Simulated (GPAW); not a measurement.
## Screening of a field by 1T-MnI2 monolayer

How does 1T-MnI2 monolayer screen a perpendicular field?

Program: GPAW 26.7.0. Level of theory: GPAW, PAW setups; layer in a repeated cell with vacuum, relaxation of atoms and in-plane cell, in the first sound run; inputs show where later runs differ. Results are calculated unless marked as measured.

## 1. The structure

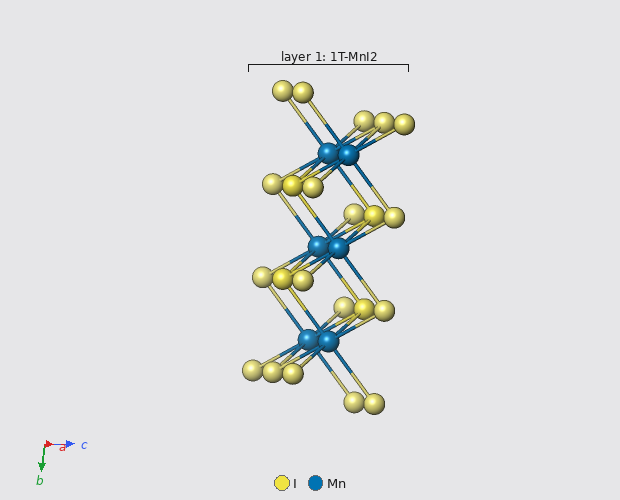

The cell as given, from the side, with the c axis across the page (iodine yellow, manganese blue). 1×2×1 cells are drawn. Some periodic images of atoms are drawn too.

The cell holds 3 atoms: 2 I and 1 Mn. Its edges and angles: a = 3.798 Å, b = 3.798 Å, c = 21.253 Å, α = 90.0°, β = 90.0°, γ = 120.0°. Vacuum lies along c.

As a file:

```cif
data_structure
_symmetry_space_group_name_H-M 'P 1'
_symmetry_Int_Tables_number 1
_cell_length_a 3.7985
_cell_length_b 3.7985
_cell_length_c 21.2534
_cell_angle_alpha 90.000
_cell_angle_beta 90.000
_cell_angle_gamma 120.000
_cell_volume 265.57
loop_
_atom_site_label
_atom_site_type_symbol
_atom_site_fract_x
_atom_site_fract_y
_atom_site_fract_z
_atom_site_occupancy
I1 I 0.66667 0.33333 0.42346 1
Mn2 Mn 0.00000 0.00000 0.50000 1
I3 I 0.33333 0.66667 0.57654 1
```

## 2. Relaxing the atoms

The atoms are relaxed first, since the surface dipole, and with it the work function, follows the positions of the outer layers.

File run.py:

```python
import json
import numpy as np
from ase import Atoms
from ase.filters import FrechetCellFilter
from ase.optimize import BFGS
from gpaw import GPAW, PW

slab = Atoms(
    ['I', 'Mn', 'I'],
    positions=[
        [1.89923, 1.09652, 9.00000],
        [0.00000, 0.00000, 10.62672],
        [-0.00000, 2.19304, 12.25344]],
    cell=[[3.79845, 0.0, 0.0], [-1.89923, 3.28956, 0.0], [0.0, 0.0, 21.2534]],
    pbc=[True, True, True],
    magmoms=[0.0, 4.0, 0.0])

slab.calc = GPAW(mode=PW(600), xc='PBE', kpts={'size': (9, 9, 1), 'gamma': True},
                 occupations={'name': 'fermi-dirac', 'width': 0.05}, nbands='160%',
                 convergence={'density': 1e-05}, maxiter=200,
                 symmetry={'tolerance': 1e-3}, txt='slab.txt')
result = {}
# The in-plane cell is free; stress needs a cell that repeats along all three vectors
path = []
opt = BFGS(FrechetCellFilter(slab, mask=[1, 1, 0, 0, 0, 1]), maxstep=0.2)
opt.attach(lambda: path.append((slab.get_potential_energy(), slab.positions.tolist(), slab.get_forces().tolist())))
result['relaxed'] = bool(opt.run(fmax=0.02, steps=45))
result['path'] = path
result['cell'] = slab.cell.tolist()
print('in-plane lattice', slab.cell.cellpar().round(4)[[0, 1, 5]])
energy = slab.get_potential_energy()
fermi = slab.calc.get_fermi_level()
v = slab.calc.get_electrostatic_potential().mean((0, 1)) - fermi
n = slab.calc.get_pseudo_density().mean((0, 1))
L = slab.cell[2, 2]
z = np.arange(len(v)) * L / len(v)
low, high = slab.positions[:, 2].min(), slab.positions[:, 2].max()
below, above = np.interp([low - 6.8, high + 6.8], z, v)
slopes = [np.interp(x, z, np.gradient(v, z)) for x in (low - 6.8, high + 6.8)]
eps = np.array([[slab.calc.get_eigenvalues(k, s) for k in range(len(slab.calc.get_ibz_k_points()))]
                for s in range(slab.calc.get_number_of_spins())]) - fermi
top, bottom = eps[eps < 0].max(), eps[eps > 0].min()
dipole = slab.get_dipole_moment()[2]
print(f'energy {energy:.4f} eV, Fermi level {fermi:.4f} eV, dipole {dipole:.5f} e A')
print(f'potential 6.8 A off the faces, from the Fermi level: lower {below:.4f} eV, upper {above:.4f} eV')
print(f'slope of the potential there: lower {slopes[0]:.5f}, upper {slopes[1]:.5f} eV/A')
print(f'nearest levels on the mesh: {top:.4f} and {bottom:.4f} eV')
print('magnetic moment', round(slab.get_magnetic_moment(), 3))
result.update(energy=energy, fermi=fermi, dipole=dipole, below=below, above=above, slopes=slopes, edges=[top, bottom],
              z=z.tolist(), v=v.tolist(), n=n.tolist(), positions=slab.positions.tolist(),
              forces=slab.get_forces(apply_constraint=False).tolist(), moments=slab.get_magnetic_moments().tolist())
json.dump(result, open('result.json', 'w'))
```

Command:

```bash
$ OMP_NUM_THREADS=1 OPENBLAS_NUM_THREADS=1 python run.py
```

Log:

```text
Step          Energy          fmax
BFGS:    0      -13.401963        1.993718
BFGS:    1      -13.544411        1.693580
BFGS:    2      -13.897393        0.392108
BFGS:    3      -13.911004        0.218784
BFGS:    4      -13.915048        0.260235
BFGS:    5      -13.920621        0.274861
BFGS:    6      -13.930262        0.238655
BFGS:    7      -13.938967        0.133013
BFGS:    8      -13.942410        0.048568
BFGS:    9      -13.942815        0.009474
in-plane lattice [  4.1662   4.1662 120.    ]
energy -13.9428 eV, Fermi level -2.0101 eV, dipole 0.00063 e A
potential 6.8 A off the faces, from the Fermi level: lower 4.8868 eV, upper 4.8856 eV
slope of the potential there: lower 0.00025, upper 0.00030 eV/A
nearest levels on the mesh: -0.5895 and 0.6176 eV
magnetic moment 5.0
```

Elapsed: 18 min, on 1 thread of Arm Neoverse V2, shared host; peak memory 0.63 GiB.

This step gave:

```yaml
dipole_along_the_normal: 6.28e-4 e·Å
levels_nearest_the_fermi_level_on_the_mesh: -0.5895, 0.6176 eV from the Fermi level
site_moments: 0.08030, 4.278, 0.08030 μB
sum_of_the_site_moments: 4.438 μB
```

The electrostatic potential energy of an electron (without an applied field's), less the Fermi level, planar mean by z:

| z (Å) | electrostatic potential energy of an electron (without an applied field's), less the Fermi level, planar mean (eV) |
| --- | --- |
| 0 | 4.89 |
| 1 | 4.89 |
| 2 | 4.89 |
| 3 | 4.89 |
| 4 | 4.89 |
| 5 | 4.89 |
| 6 | 4.88 |
| 7 | 4.73 |
| 8 | 1.95 |
| 9 | -14.6 |
| 10 | -2.64 |
| 11 | -4.35 |
| 12 | -11.4 |
| 13 | -1.03 |
| 14 | 4.55 |
| 15 | 4.87 |
| 16 | 4.88 |
| 17 | 4.88 |
| 18 | 4.89 |
| 19 | 4.89 |
| 20 | 4.89 |
| 21 | 4.89 |

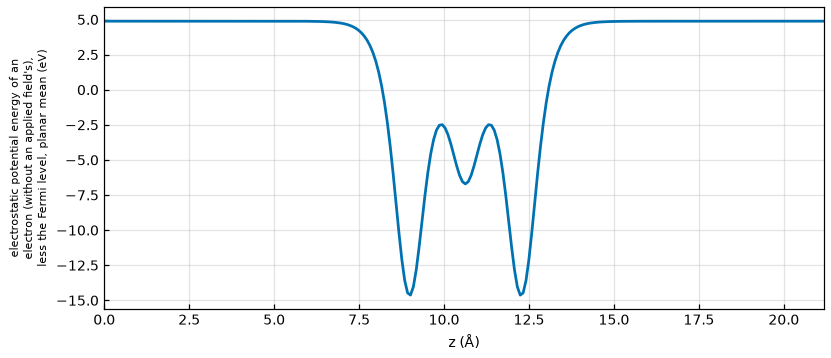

Electrostatic potential energy of an electron (without an applied field's), less the Fermi level, planar mean, plotted against z.

The pseudo valence density, planar mean oscillates, so the rows of the table below give means over windows of 2 Å about each position, cut where the curve ends. Its maxima inside the range that stand out by 2 % of the span (Å: e/Å³): 8.5: 0.257, 9.5: 0.298, 10.7: 1.17, 11.7: 0.298, 12.8: 0.257. Its minima: 9.0: 0.132, 9.9: 0.266, 11.4: 0.266, 12.2: 0.132.

Table of pseudo valence density, planar mean by z; means over each step:

| z (Å) | pseudo valence density, planar mean (e/Å³) |
| --- | --- |
| 4 | 3.7e-6 |
| 6 | 0.00132 |
| 8 | 0.120 |
| 10 | 0.538 |
| 12 | 0.261 |
| 14 | 0.0449 |
| 16 | 1.5e-4 |
| 18 | 0 |

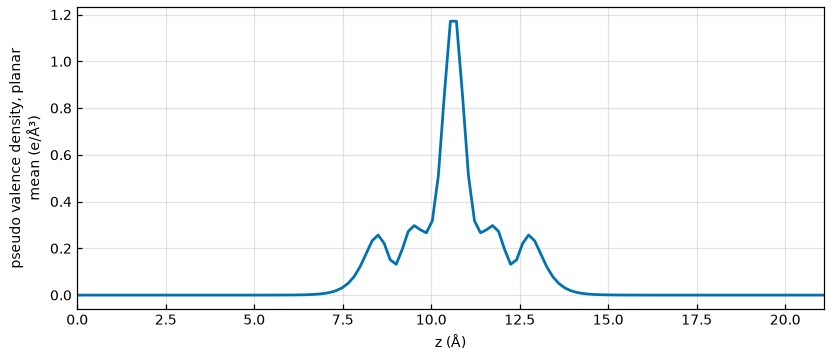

Pseudo valence density, planar mean against z.

Site moment by atom:

| atom | site moment (μB) |
| --- | --- |
| I1 | 0.08 |
| Mn2 | 4.28 |
| I3 | 0.08 |

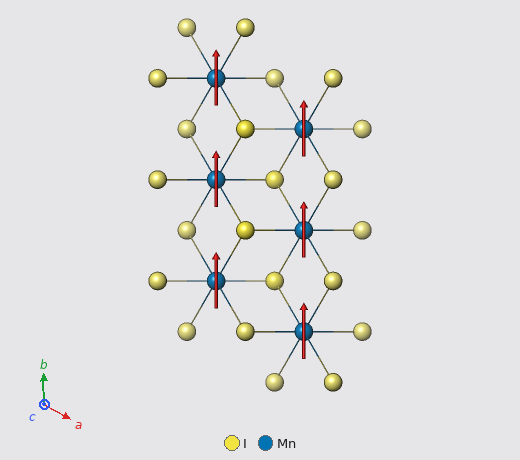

Site moment as arrows, the longest 4.28 μB. Up and down stand for the sign. Arrows give size and sign along the axis of quantisation, drawn up and down the page. 1×2×1 cells are drawn. Some periodic images of atoms are drawn too.

The relaxation lowered the energy of the cell by 0.543 eV (energies extrapolated to zero smearing; the optimiser's log prints free energies). The largest force left on a free atom is 6.3e-4 eV/Å.

## 3. The slab's potential

The work function is the vacuum plateau of the electrostatic potential less the Fermi level; a dipole layer lets the two faces have plateaus of their own.

This step: GPAW, PAW setups; slab in vacuum (GPAW 26.7.0).

The cell differs from the one that the last finished run ended in (c 21.253 → 21.302 Å).

run.py: that of step 2 with these lines changed.

```diff
@@ -3,4 +3,2 @@
 from ase import Atoms
-from ase.filters import FrechetCellFilter
-from ase.optimize import BFGS
 from gpaw import GPAW, PW
@@ -10,22 +8,15 @@
     positions=[
-        [1.89923, 1.09652, 9.00000],
-        [0.00000, 0.00000, 10.62672],
-        [-0.00000, 2.19304, 12.25344]],
-    cell=[[3.79845, 0.0, 0.0], [-1.89923, 3.28956, 0.0], [0.0, 0.0, 21.2534]],
-    pbc=[True, True, True],
+        [2.08311, 1.20268, 9.00000],
+        [-0.00000, 0.00000, 10.65107],
+        [0.00000, 2.40536, 12.30215]],
+    cell=[[4.1662, 0.0, 0.0], [-2.08311, 3.60804, 0.0], [0.0, 0.0, 21.3021]],
+    pbc=[True, True, False],
     magmoms=[0.0, 4.0, 0.0])
 
-slab.calc = GPAW(mode=PW(600), xc='PBE', kpts={'size': (9, 9, 1), 'gamma': True},
+slab.calc = GPAW(mode=PW(400), xc='PBE', kpts={'size': (9, 9, 1), 'gamma': True},
                  occupations={'name': 'fermi-dirac', 'width': 0.05}, nbands='160%',
                  convergence={'density': 1e-05}, maxiter=200,
+                 poissonsolver={'dipolelayer': 'xy'},
                  symmetry={'tolerance': 1e-3}, txt='slab.txt')
 result = {}
-# The in-plane cell is free; stress needs a cell that repeats along all three vectors
-path = []
-opt = BFGS(FrechetCellFilter(slab, mask=[1, 1, 0, 0, 0, 1]), maxstep=0.2)
-opt.attach(lambda: path.append((slab.get_potential_energy(), slab.positions.tolist(), slab.get_forces().tolist())))
-result['relaxed'] = bool(opt.run(fmax=0.02, steps=45))
-result['path'] = path
-result['cell'] = slab.cell.tolist()
-print('in-plane lattice', slab.cell.cellpar().round(4)[[0, 1, 5]])
 energy = slab.get_potential_energy()
```

Log:

```text
energy -13.9275 eV, Fermi level -2.0162 eV, dipole 0.00070 e A
potential 6.8 A off the faces, from the Fermi level: lower 4.8893 eV, upper 4.8823 eV
slope of the potential there: lower -0.00003, upper 0.00003 eV/A
nearest levels on the mesh: -0.5888 and 0.6168 eV
magnetic moment 5.0
```

Elapsed: 66 s, on 1 thread; peak memory 0.3 GiB.

Numbers from this step:

```
dipole along the normal                    : 7.05e-4 e·Å
levels nearest the Fermi level on the mesh : -0.5888, 0.6168 eV from the Fermi level
upper work function                        : 4.882 eV
lower work function                        : 4.889 eV
site moments                               : 0.08022, 4.277, 0.08022 μB
upper ionisation energy                    : 5.471 eV
sum of the site moments                    : 4.437 μB
```

Electrostatic potential energy of an electron (without an applied field's), less the Fermi level, planar mean against z:

| z (Å) | electrostatic potential energy of an electron (without an applied field's), less the Fermi level, planar mean (eV) |
| --- | --- |
| 0 | 4.89 |
| 1 | 4.89 |
| 2 | 4.89 |
| 3 | 4.89 |
| 4 | 4.89 |
| 5 | 4.89 |
| 6 | 4.88 |
| 7 | 4.74 |
| 8 | 2.14 |
| 9 | -14.5 |
| 10 | -2.56 |
| 11 | -4.57 |
| 12 | -10.9 |
| 13 | -1.43 |
| 14 | 4.52 |
| 15 | 4.86 |
| 16 | 4.88 |
| 17 | 4.88 |
| 18 | 4.88 |
| 19 | 4.88 |
| 20 | 4.88 |
| 21 | 4.88 |

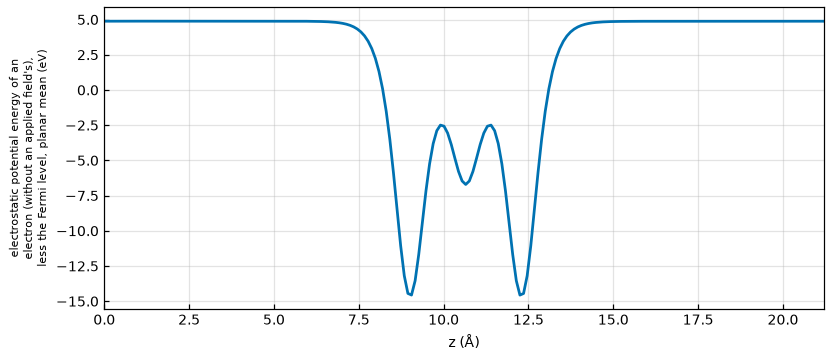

Electrostatic potential energy of an electron (without an applied field's), less the Fermi level, planar mean against z.

The pseudo valence density, planar mean oscillates, so the rows of the table below give means over windows of 2 Å about each position, cut where the curve ends. Its maxima inside the range that stand out by 2 % of the span (Å: e/Å³): 8.5: 0.257, 9.6: 0.296, 10.7: 1.22, 11.7: 0.296, 12.8: 0.257. Its minima: 8.9: 0.131, 9.8: 0.269, 11.5: 0.269, 12.4: 0.131.

Pseudo valence density, planar mean against z; means over each step:

| z (Å) | pseudo valence density, planar mean (e/Å³) |
| --- | --- |
| 4 | 3.5e-6 |
| 6 | 0.00124 |
| 8 | 0.119 |
| 10 | 0.528 |
| 12 | 0.270 |
| 14 | 0.0472 |
| 16 | 1.6e-4 |
| 18 | 0 |

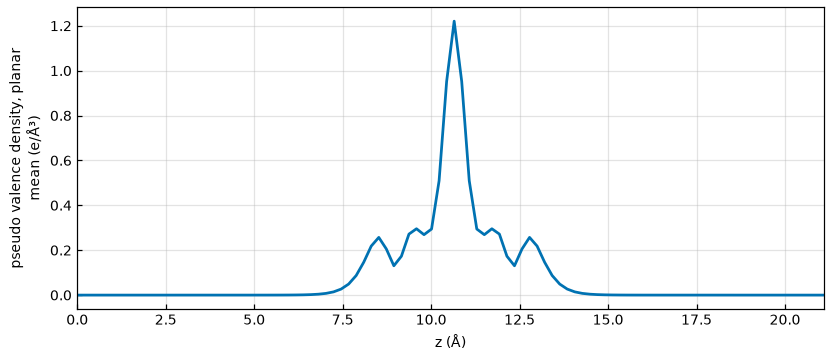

Pseudo valence density, planar mean against z.

The layer is gapped, so the Fermi level lies somewhere inside the gap, set by smearing and numerics, and these work functions are no property of the material; the band edges below the vacuum level are. The potential is flat to 3.2e-5 eV/Å where it is read, so the vacuum is wide enough.

## 4. Field on

A uniform field along the normal polarises the slab; the atoms stay fixed, so this is the electronic response alone.

run.py: that of step 3 with these lines changed.

```diff
@@ -4,2 +4,3 @@
 from gpaw import GPAW, PW
+from gpaw.external import ConstantElectricField
 
@@ -19,2 +20,3 @@
                  poissonsolver={'dipolelayer': 'xy'},
+                 external=ConstantElectricField(-0.2, [0, 0, 1]),
                  symmetry={'tolerance': 1e-3}, txt='slab.txt')
```

Log:

```text
energy -13.9363 eV, Fermi level -2.0176 eV, dipole -0.08855 e A
potential 6.8 A off the faces, from the Fermi level: lower 4.3552 eV, upper 5.4211 eV
slope of the potential there: lower -0.00003, upper 0.00004 eV/A
nearest levels on the mesh: -0.5884 and 0.6162 eV
magnetic moment 5.0
```

The job ended after 4.5 min (1 thread; peak memory 0.47 GiB).

Numbers from this step:

```yaml
dipole_along_the_normal: -0.08855 e·Å
levels_nearest_the_fermi_level_on_the_mesh: -0.5884, 0.6162 eV from the Fermi level
site_moments: 0.08167, 4.276, 0.07875 μB
potential_below_the_slab_the_applied_field_s_own_ramp_left_out: 4.355 eV from the Fermi level
potential_above_the_slab_the_applied_field_s_own_ramp_left_out: 5.421 eV from the Fermi level
```

Electrostatic potential energy of an electron (without an applied field's), less the Fermi level, planar mean against z:

| z (Å) | electrostatic potential energy of an electron (without an applied field's), less the Fermi level, planar mean (eV) |
| --- | --- |
| 0 | 4.89 |
| 2 | 4.36 |
| 4 | 4.36 |
| 6 | 4.35 |
| 8 | 1.69 |
| 10 | -2.67 |
| 12 | -10.7 |
| 14 | 5.04 |
| 16 | 5.42 |
| 18 | 5.42 |
| 20 | 5.42 |

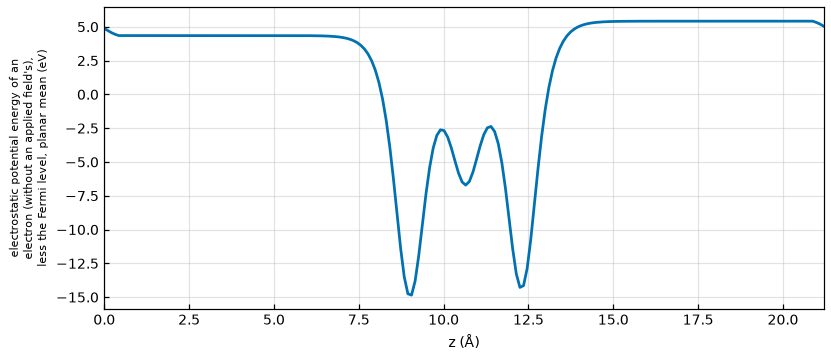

Electrostatic potential energy of an electron (without an applied field's), less the Fermi level, planar mean against z.

Force by atom:

| atom | x (eV/Å) | y (eV/Å) | z (eV/Å) | size |
| --- | --- | --- | --- | --- |
| I1 | 0.0000 | -0.0003 | 0.0291 | 0.0291 |
| Mn2 | 0.0000 | 0.0000 | -0.0637 | 0.0637 |
| I3 | 0.0000 | 0.0003 | 0.0346 | 0.0346 |

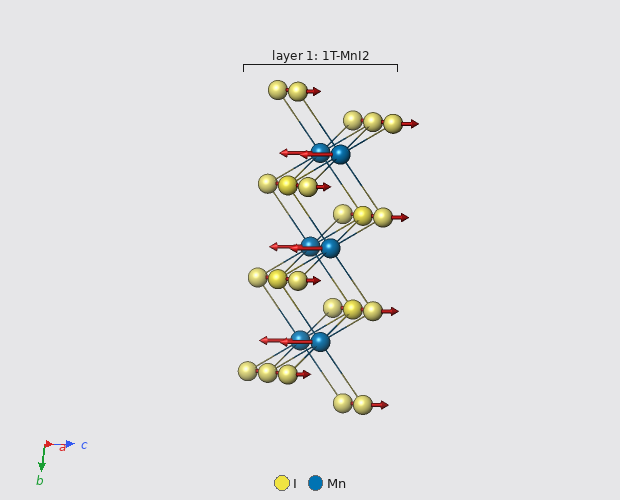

Force as arrows, the longest 0.0637 eV/Å. 1×2×1 cells are drawn. Some periodic images of atoms are drawn too.

The dipole is now -0.0885 e Å, against 7.0e-4 in the run without a field.

## 5. Field on

run.py: that of step 4 with these lines changed.

```diff
@@ -20,3 +20,3 @@
                  poissonsolver={'dipolelayer': 'xy'},
-                 external=ConstantElectricField(-0.2, [0, 0, 1]),
+                 external=ConstantElectricField(-0.1, [0, 0, 1]),
                  symmetry={'tolerance': 1e-3}, txt='slab.txt')
```

Log:

```text
energy -13.9296 eV, Fermi level -2.0165 eV, dipole -0.04427 e A
potential 6.8 A off the faces, from the Fermi level: lower 4.6199 eV, upper 5.1528 eV
slope of the potential there: lower -0.00004, upper 0.00004 eV/A
nearest levels on the mesh: -0.5888 and 0.6165 eV
magnetic moment 5.0
```

The job ended after 4.3 min (1 thread; peak memory 0.47 GiB).

This step gave:

```yaml
dipole_along_the_normal: -0.04427 e·Å
levels_nearest_the_fermi_level_on_the_mesh: -0.5888, 0.6165 eV from the Fermi level
site_moments: 0.08094, 4.277, 0.07948 μB
potential_below_the_slab_the_applied_field_s_own_ramp_left_out: 4.620 eV from the Fermi level
potential_above_the_slab_the_applied_field_s_own_ramp_left_out: 5.153 eV from the Fermi level
```

The electrostatic potential energy of an electron (without an applied field's), less the Fermi level, planar mean by z:

| z (Å) | electrostatic potential energy of an electron (without an applied field's), less the Fermi level, planar mean (eV) |
| --- | --- |
| 0 | 4.89 |
| 2 | 4.62 |
| 4 | 4.62 |
| 6 | 4.61 |
| 8 | 1.91 |
| 10 | -2.61 |
| 12 | -10.8 |
| 14 | 4.78 |
| 16 | 5.15 |
| 18 | 5.15 |
| 20 | 5.15 |

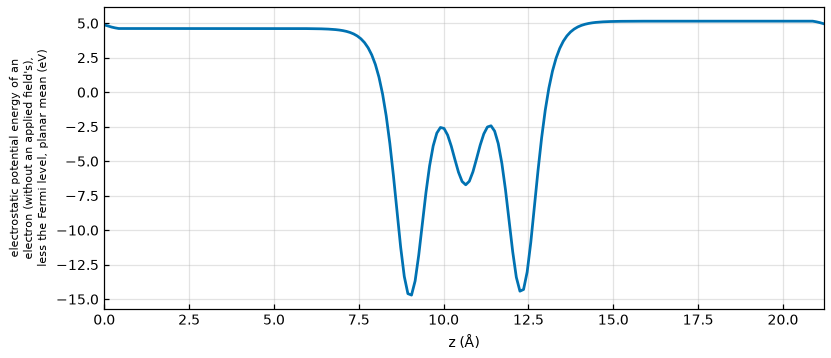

Electrostatic potential energy of an electron (without an applied field's), less the Fermi level, planar mean, plotted against z.

The dipole is now -0.0443 e Å, against 7.0e-4 in the run without a field.

## 6. In a field

run.py: that of step 5 with these lines changed.

```diff
@@ -20,3 +20,3 @@
                  poissonsolver={'dipolelayer': 'xy'},
-                 external=ConstantElectricField(-0.1, [0, 0, 1]),
+                 external=ConstantElectricField(-0.05, [0, 0, 1]),
                  symmetry={'tolerance': 1e-3}, txt='slab.txt')
```

Log:

```text
energy -13.9280 eV, Fermi level -2.0162 eV, dipole -0.02213 e A
potential 6.8 A off the faces, from the Fermi level: lower 4.7527 eV, upper 5.0192 eV
slope of the potential there: lower -0.00004, upper 0.00004 eV/A
nearest levels on the mesh: -0.5889 and 0.6166 eV
magnetic moment 5.0
```

It took 4.3 min on 1 thread; peak memory 0.47 GiB.

Table of electrostatic potential energy of an electron (without an applied field's), less the Fermi level, planar mean by z:

| z (Å) | electrostatic potential energy of an electron (without an applied field's), less the Fermi level, planar mean (eV) |
| --- | --- |
| 0 | 4.89 |
| 2 | 4.75 |
| 4 | 4.75 |
| 6 | 4.75 |
| 8 | 2.03 |
| 10 | -2.59 |
| 12 | -10.9 |
| 14 | 4.66 |
| 16 | 5.02 |
| 18 | 5.02 |
| 20 | 5.02 |

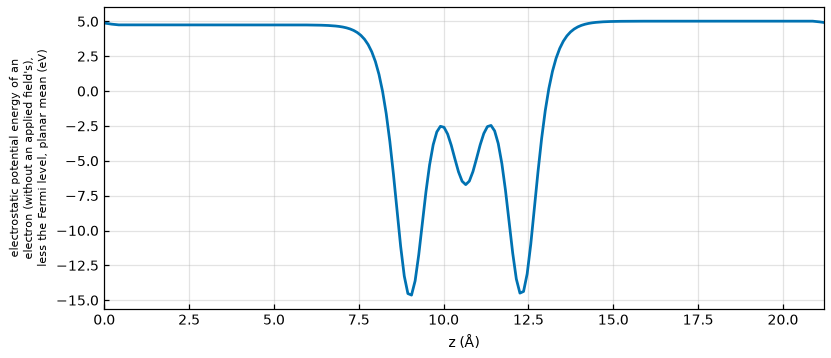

Electrostatic potential energy of an electron (without an applied field's), less the Fermi level, planar mean against z.

(Part 1 of 2 ends here.)

[Logs are printed without paths, hosts, clocks, repeated set-up lines and the standing remarks that a program may print on its own settings, such as how far it seeks lower states.]

[Hosts, paths, dates, database ids (printed as entryN), source tags and the programs' standing remarks are cut or masked in the printed files.]
